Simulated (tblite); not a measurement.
Geometry relaxation of C$_{5}$H$_{6}$F$_{2}$O

- system: C$_{5}$H$_{6}$F$_{2}$O, SMILES FC(F)COC1=CC1
- method: GFN2-xTB geometry optimisation, gas phase (tblite 0.8.0)

It belongs to a series of runs on one base structure; here: Br replaced by F.

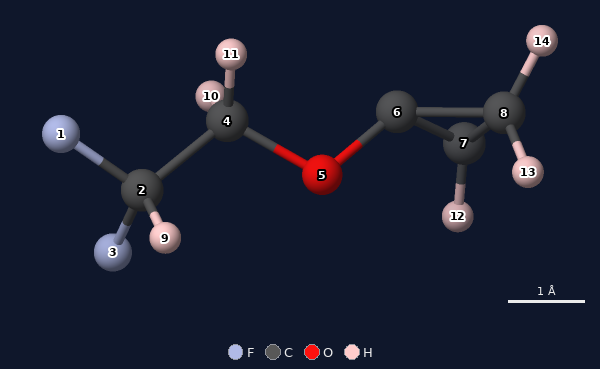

Figure 1. The structure as given in the input (ball-and-stick view, seen at a tilt; atoms are numbered from 1 in the order of the input).

The input:
```
{"job": {"kind": "relax", "xc": "GFN2-xTB", "basis": "xTB"}, "charge": 0, "multiplicity": 1}
F     -3.419300     0.046700     0.216500
C     -2.285200    -0.628800    -0.041200
F     -2.436900    -1.235400    -1.236600
C     -1.112600     0.343300    -0.097200
O      0.113300    -0.387600     0.088900
C      1.151800     0.498600     0.012000
C      2.214200     0.250300    -0.763100
C      2.456100     0.394600     0.647300
H     -2.148900    -1.413400     0.728800
H     -1.118400     0.854100    -1.050600
H     -1.219200     1.072400     0.714500
H      2.252800    -0.596200    -1.433600
H      2.640800    -0.506800     1.218500
H      2.910800     1.307800     0.973700
```

The first line tells a small driver script what to run in tblite; the rest is the geometry in Å.

Launched with:
```bash
OMP_NUM_THREADS=1 python <driver script> task.json out
```

Log:
```
step      E/eV     max force
  0    -738.10754    2.930
  1    -738.32042    2.413
  2    -738.47838    1.467
  3    -738.68866    1.432
  4    -738.92695    1.379
  5    -739.07646    1.401
  6    -739.27068    1.324
  7    -739.40725    0.991
  8    -739.50201    0.827
  9    -739.57396    0.678
 10    -739.62181    0.508
 11    -739.63989    0.684
 12    -739.65672    0.406
 13    -739.66865    0.257
 14    -739.67769    0.201
 15    -739.68240    0.179
 16    -739.69077    0.267
 17    -739.69921    0.311
 18    -739.71055    0.350
 19    -739.72283    0.405
 20    -739.73797    0.402
 21    -739.75608    0.375
 22    -739.77479    0.384
 23    -739.78981    0.400
 24    -739.80333    0.383
 25    -739.81663    0.280
 26    -739.82733    0.300
 27    -739.83570    0.252
 28    -739.84310    0.276
 29    -739.84967    0.214
 30    -739.85416    0.182
 31    -739.85795    0.172
 32    -739.86130    0.175
 33    -739.86457    0.156
 34    -739.86790    0.154
 35    -739.87071    0.122
 36    -739.87306    0.132
 37    -739.87555    0.148
 38    -739.87886    0.190
 39    -739.88363    0.232
 40    -739.88986    0.233
 41    -739.89697    0.220
 42    -739.90351    0.242
 43    -739.90994    0.235
 44    -739.91644    0.216
 45    -739.92681    0.238
 46    -739.93620    0.236
 47    -739.94546    0.263
 48    -739.95233    0.252
 49    -739.96128    0.246
 50    -739.96978    0.216
 51    -739.97578    0.224
 52    -739.97928    0.218
 53    -739.98337    0.191
 54    -739.98751    0.185
 55    -739.99275    0.168
 56    -739.99767    0.168
 57    -740.00194    0.177
 58    -740.00506    0.141
 59    -740.00738    0.118
 60    -740.00860    0.093
 61    -740.00938    0.063
 62    -740.00973    0.036
 63    -740.00991    0.035
 64    -740.01002    0.027
 65    -740.01011    0.021
 66    -740.01017    0.024
 67    -740.01024    0.028
 68    -740.01031    0.026
 69    -740.01038    0.025
 70    -740.01045    0.027
 71    -740.01053    0.025
 72    -740.01063    0.035
 73    -740.01077    0.033
 74    -740.01098    0.040
 75    -740.01135    0.054
 76    -740.01203    0.099
 77    -740.01314    0.164
 78    -740.01480    0.194
 79    -740.01758    0.145
 80    -740.02061    0.156
 81    -740.02383    0.245
 82    -740.01803    0.635
 83    -740.02903    0.145
 84    -740.03204    0.116
 85    -740.03291    0.552
 86    -740.03920    0.101
 87    -740.04226    0.087
 88    -740.03648    0.681
 89    -740.04734    0.090
 90    -740.04930    0.088
 91    -740.05125    0.309
 92    -740.05294    0.088
 93    -740.05364    0.063
 94    -740.05460    0.055
 95    -740.05496    0.051
 96    -740.05553    0.069
 97    -740.05595    0.061
 98    -740.05625    0.068
 99    -740.05669    0.076
100    -740.05750    0.073
101    -740.05818    0.049
102    -740.05858    0.080
103    -740.05894    0.046
104    -740.05913    0.038
105    -740.05931    0.028
106    -740.05939    0.027
107    -740.05950    0.022
108    -740.05960    0.021
109    -740.05967    0.023
110    -740.05976    0.029
111    -740.05987    0.030
112    -740.06003    0.031
113    -740.06029    0.046
114    -740.06066    0.053
115    -740.06113    0.056
116    -740.06171    0.066
117    -740.06251    0.073
118    -740.06365    0.132
119    -740.06503    0.119
120    -740.06635    0.148
121    -740.06721    0.158
122    -740.06763    0.116
123    -740.06830    0.070
124    -740.06869    0.085
125    -740.06906    0.076
126    -740.06959    0.087
127    -740.07013    0.068
128    -740.07082    0.064
129    -740.07145    0.111
130    -740.06997    0.215
131    -740.07197    0.052
132    -740.07214    0.052
133    -740.07237    0.029
134    -740.07243    0.032
135    -740.07248    0.019
136    -740.07252    0.013
137    -740.07254    0.008
```

Trajectory as extended XYZ (Å, eV, eV/Å), 8 of the 138 frames kept, from step=0 to step=137:
```
14
Properties=species:S:1:pos:R:3:forces:R:3 step=0 energy=-738.10754
F    -3.4193    0.0467    0.2165   -0.2890   0.0320  -0.0130
C    -2.2852   -0.6288   -0.0412    0.4540  -0.2120   0.1290
F    -2.4369   -1.2354   -1.2366   -0.1870  -0.0620  -0.0380
C    -1.1126    0.3433   -0.0972    0.1570  -0.6910   0.8350
O     0.1133   -0.3876    0.0889   -2.1340   1.4730  -0.0250
C     1.1518    0.4986    0.0120   -0.4240  -1.4640  -0.5330
C     2.2142    0.2503   -0.7631   -0.2300  -1.4950  -2.5090
C     2.4561    0.3946    0.6473    1.2140   0.8480   2.2960
H    -2.1489   -1.4134    0.7288   -0.0440   0.1620  -0.1520
H    -1.1184    0.8541   -1.0506    0.0460   0.1590  -0.4090
H    -1.2192    1.0724    0.7145   -0.1180   0.0810   0.0230
H     2.2528   -0.5962   -1.4336    0.7750   0.9210  -0.4610
H     2.6408   -0.5068    1.2185    0.4710   0.0600   0.3610
H     2.9108    1.3078    0.9737    0.3100   0.1870   0.4970
14
Properties=species:S:1:pos:R:3:forces:R:3 step=20 energy=-739.73797
F    -3.5132    0.0539    0.1998   -0.0190   0.0940  -0.0590
C    -2.3429   -0.5732   -0.0483   -0.1090  -0.2010  -0.0290
F    -2.4828   -1.1970   -1.2362   -0.0480   0.0640  -0.2360
C    -1.1669    0.3939   -0.0472   -0.0220  -0.0660   0.0280
O    -0.0703   -0.3335    0.4697   -0.0230  -0.0170   0.0140
C     1.1691   -0.0751    0.0474    0.1660   0.1930   0.0470
C     2.1575   -0.0518   -0.7929    0.1380   0.0120   0.1980
C     2.4842    0.3261    0.6384    0.0400  -0.0400   0.1210
H    -2.2005   -1.3576    0.7020    0.0000  -0.0770   0.2490
H    -0.9933    0.7949   -1.0496    0.0880  -0.0510  -0.0280
H    -1.4067    1.2072    0.6471   -0.0150   0.1590  -0.0290
H     2.6702   -0.1635   -1.7098   -0.2470  -0.0180  -0.3170
H     2.9865   -0.3862    1.2777    0.1490  -0.0050   0.0210
H     2.7083    1.3614    0.8797   -0.0960  -0.0470   0.0200
14
Properties=species:S:1:pos:R:3:forces:R:3 step=39 energy=-739.88363
F    -3.4586    0.1521    0.1008   -0.0390   0.0000   0.0920
C    -2.3407   -0.5880   -0.0761   -0.0210  -0.0190  -0.0240
F    -2.4923   -1.1796   -1.2831    0.0680  -0.0600  -0.0360
C    -1.1022    0.3077   -0.0487    0.0350  -0.0420  -0.0010
O    -0.0728   -0.2935    0.7220   -0.1250   0.1410   0.1050
C     1.1645   -0.0882    0.2619    0.0220   0.0990  -0.0590
C     1.9967    0.0423   -0.7260    0.1220   0.1100   0.0090
C     2.5453    0.3097    0.6668    0.1230  -0.0730  -0.0680
H    -2.3093   -1.3785    0.6880   -0.0070   0.0440   0.0410
H    -0.7713    0.4798   -1.0779    0.0330   0.0420  -0.0110
H    -1.3754    1.2677    0.4157   -0.0090  -0.0750  -0.0650
H     2.2446    0.0549   -1.7576   -0.0310   0.0060   0.0080
H     3.1952   -0.4235    1.1326   -0.0530   0.0260   0.0190
H     2.7757    1.3366    0.9596   -0.1180  -0.2000  -0.0090
14
Properties=species:S:1:pos:R:3:forces:R:3 step=59 energy=-740.00738
F    -3.4527   -0.1512    0.1592    0.0420  -0.0960  -0.0300
C    -2.2073   -0.6591    0.0002    0.0460   0.0580   0.0430
F    -2.2564   -1.4457   -1.1022   -0.0050   0.0470   0.1080
C    -1.1852    0.4757   -0.1692   -0.0470   0.0060  -0.0440
O    -0.1286    0.3264    0.7589   -0.0480  -0.0330   0.0580
C     1.1016    0.2349    0.2590    0.0440   0.0420   0.0090
C     1.9583    0.2484   -0.7188   -0.0330  -0.0060   0.0630
C     2.5209    0.0694    0.6778    0.0030  -0.0150  -0.0280
H    -1.9732   -1.2892    0.8738   -0.0510  -0.0020  -0.0650
H    -0.8099    0.4648   -1.1959    0.0280   0.0460  -0.0410
H    -1.6994    1.4261    0.0266    0.0750  -0.0390   0.0050
H     2.2074    0.3157   -1.7440    0.0110  -0.0030  -0.0900
H     2.8788   -0.9053    0.9923   -0.0220  -0.0200   0.0170
H     3.0448    0.8887    1.1601   -0.0430   0.0150  -0.0050
14
Properties=species:S:1:pos:R:3:forces:R:3 step=78 energy=-740.01480
F    -3.4501   -0.2162    0.0220    0.1570  -0.1120  -0.0250
C    -2.1678   -0.6601   -0.0011    0.0060   0.0200  -0.0400
F    -2.0723   -1.4947   -1.0650   -0.0480   0.0450   0.1090
C    -1.1944    0.5199   -0.1374   -0.0620   0.0350  -0.0260
O    -0.1261    0.3810    0.7777    0.0130   0.0130  -0.0480
C     1.0927    0.2674    0.2538   -0.0150  -0.0940   0.0150
C     1.9300    0.2046   -0.7392   -0.0520   0.0370   0.0640
C     2.5044    0.0434    0.6575    0.0610   0.0240  -0.0050
H    -1.9803   -1.2424    0.9163   -0.0560   0.0320  -0.0680
H    -0.8327    0.5766   -1.1720   -0.0170   0.0150   0.1010
H    -1.7399    1.4355    0.1171    0.0000   0.0230  -0.0280
H     2.1554    0.2635   -1.7731    0.0250  -0.0450   0.0170
H     2.8137   -0.9348    1.0140    0.0050   0.0070  -0.0640
H     3.0668    0.8559    1.1073   -0.0160  -0.0020  -0.0010
14
Properties=species:S:1:pos:R:3:forces:R:3 step=98 energy=-740.05625
F    -3.2549   -0.4206   -0.5703    0.0150  -0.0230  -0.0060
C    -2.0273   -0.6441   -0.0456    0.0160  -0.0010   0.0110
F    -1.4192   -1.5427   -0.8533   -0.0240   0.0450  -0.0030
C    -1.2414    0.6692    0.0191    0.0160  -0.0120   0.0070
O    -0.1266    0.5387    0.8752    0.0090   0.0240  -0.0020
C     1.0309    0.2433    0.2804    0.0260  -0.0150   0.0010
C     1.7719    0.0596   -0.7714    0.0070  -0.0190   0.0200
C     2.4682   -0.0073    0.5750   -0.0120   0.0360   0.0210
H    -2.1488   -1.1040    0.9466   -0.0080  -0.0210  -0.0040
H    -0.9362    0.9589   -0.9932   -0.0070   0.0070   0.0280
H    -1.8955    1.4338    0.4509    0.0130  -0.0180  -0.0270
H     1.9036   -0.0407   -1.8180   -0.0020   0.0000   0.0030
H     2.7811   -0.9646    0.9828   -0.0550   0.0350  -0.0210
H     3.0935    0.8199    0.8996    0.0070  -0.0360  -0.0280
14
Properties=species:S:1:pos:R:3:forces:R:3 step=117 energy=-740.06251
F    -3.1949   -0.5083   -0.5576    0.0040   0.0030   0.0260
C    -1.9474   -0.6423   -0.0505    0.0250  -0.0040  -0.0270
F    -1.2848   -1.4734   -0.8868   -0.0180  -0.0270   0.0090
C    -1.2556    0.7220    0.0226   -0.0270   0.0430   0.0030
O    -0.1328    0.6607    0.8751   -0.0270   0.0320  -0.0220
C     1.0058    0.2853    0.2867    0.0150   0.0630  -0.0340
C     1.7211    0.0158   -0.7642   -0.0170  -0.0590   0.0080
C     2.4282   -0.0343    0.5777   -0.0220   0.0000  -0.0080
H    -2.0170   -1.1279    0.9363   -0.0100  -0.0010  -0.0570
H    -0.9763    1.0432   -0.9887    0.0160  -0.0350   0.0340
H    -1.9588    1.4399    0.4550    0.0270  -0.0150   0.0350
H     1.8263   -0.1505   -1.8060    0.0050   0.0000   0.0270
H     2.6717   -0.9923    1.0268    0.0400   0.0200  -0.0140
H     3.1138    0.7615    0.8514   -0.0090  -0.0200   0.0190
14
Properties=species:S:1:pos:R:3:forces:R:3 step=137 energy=-740.07254
F    -3.1888   -0.5450   -0.3911    0.0080  -0.0010   0.0010
C    -1.8617   -0.6299   -0.1377   -0.0010   0.0040  -0.0020
F    -1.3148   -1.2563   -1.2043   -0.0010   0.0030  -0.0020
C    -1.2717    0.7726    0.0524   -0.0020   0.0050   0.0000
O    -0.1333    0.7569    0.8832   -0.0040  -0.0020   0.0000
C     0.9803    0.2867    0.3135   -0.0010   0.0000   0.0010
C     1.6453   -0.1871   -0.6970   -0.0020   0.0010   0.0060
C     2.4151    0.0142    0.5946    0.0010  -0.0060   0.0000
H    -1.7173   -1.2702    0.7460   -0.0020   0.0020   0.0030
H    -1.0389    1.1979   -0.9317   -0.0040  -0.0040   0.0020
H    -2.0157    1.3914    0.5608    0.0030  -0.0050  -0.0020
H     1.7013   -0.5296   -1.6978    0.0050  -0.0010  -0.0040
H     2.6880   -0.8435    1.2013   -0.0010   0.0020  -0.0010
H     3.1115    0.8415    0.6855   -0.0010   0.0010  -0.0040
```

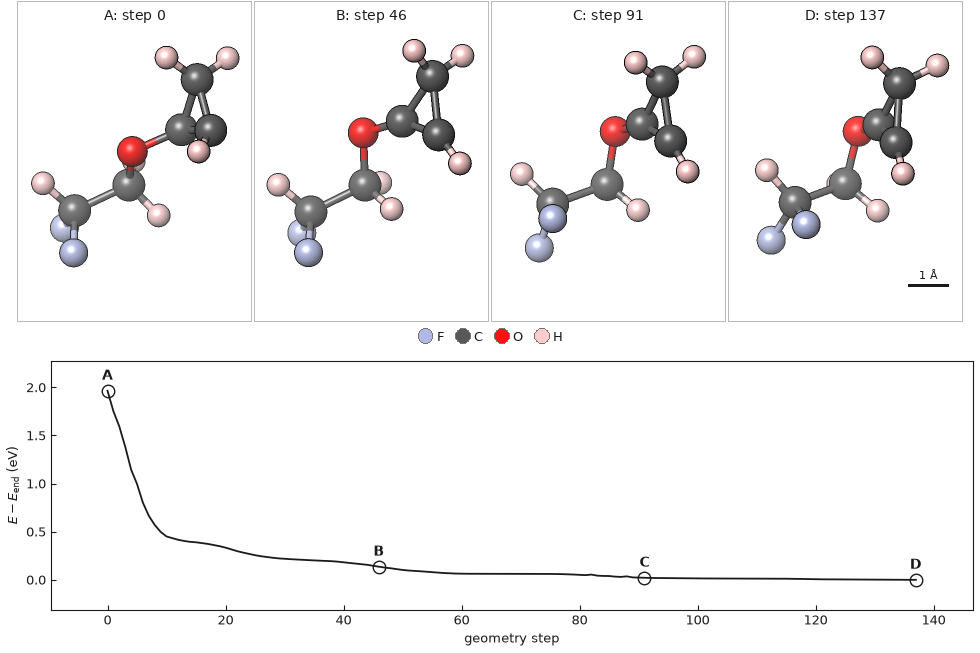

Figure 2. Frames of the relaxation (ball-and-stick view, seen at a tilt) above the curves, on which the letters mark them (steps are counted from 0).

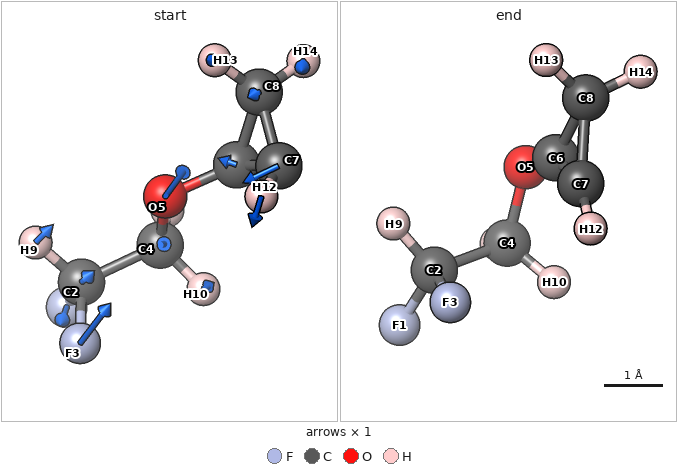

Figure 3. Before (left) and after (right) the relaxation, at one scale (ball-and-stick view, seen at a tilt). The blue arrows give the displacements, at true length. O5 moves most after the best rigid fit: 1.42 Å. By element the largest moves are O 1.42 Å, F 1.12 Å, H 0.87 Å, C 0.72 Å. Among the contacts that change: C7–C8 1.438 → 1.517 Å, C6–C7 1.338 → 1.299 Å, C6–C8 1.455 → 1.487 Å, O5–C6 1.367 → 1.336 Å. Among the angles that change: O5–C6–C7 121.0° → 152.4°, C6–C7–H12 122.2° → 151.6°, O5–C6–C8 127.6° → 142.0°. After 137 geometry steps the energy has fallen by 1.965 eV. Largest force component: 2.5 eV/Å at the start, 0.008 eV/Å at the end. (Atoms are counted from 1 in the order of the input.)

Summary:

```tsv
quantity	value
outcome	converged
total energy	−740.0725 eV
hardware	1 CPU thread, shared host
wall time	1.2 s
peak memory	0.18 GiB
```

Hardware used: one thread of Arm Neoverse N1. The machine was shared with other jobs.
